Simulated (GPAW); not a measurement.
# Where the electrons go in Co

Co, hexagonal, space group P6₃/mmc (No. 194); a = 2.503 Å and c = 4.059 Å. Plotted is the density by PBE in GPAW (a 700 eV cutoff and 18 × 18 × 10 k-points) minus the superposed densities of free spherical atoms, in a plane that holds the shortest Co–Co distance. The run is spin-polarised and started ferromagnetic. Orange marks more electrons than in the free atoms, purple fewer; grey discs hide the 0.65 Å about each nucleus in or near the plane.

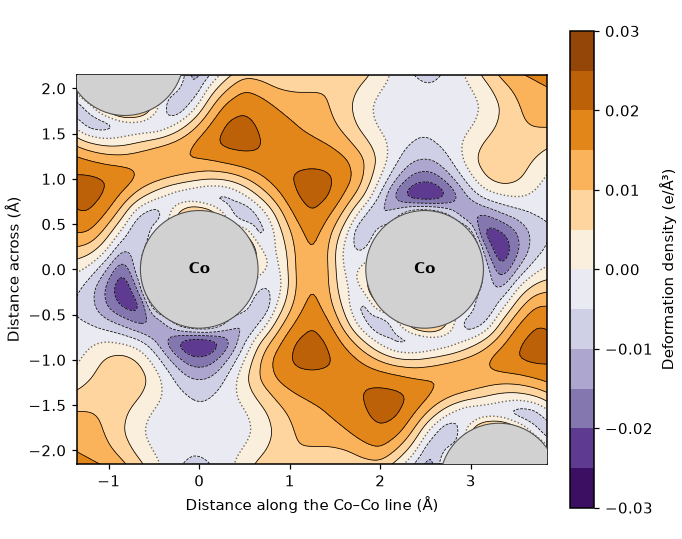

The two atoms are 2.49 Å apart. Halfway between them the deformation density is 0.016 e/Å³. There is no strong ridge between the nuclei, as is usual for metals, whose bonding electrons are spread over the whole crystal.

Unless a measurement is named, the values are calculated.

Cost of the run (GPAW, SCF and density, PBE, spin-polarised, Co, 2 atoms, k-mesh 18×18×10, cutoff 700 eV): 44 s of wall time on 4 MPI ranks of Arm Neoverse V1, shared host.
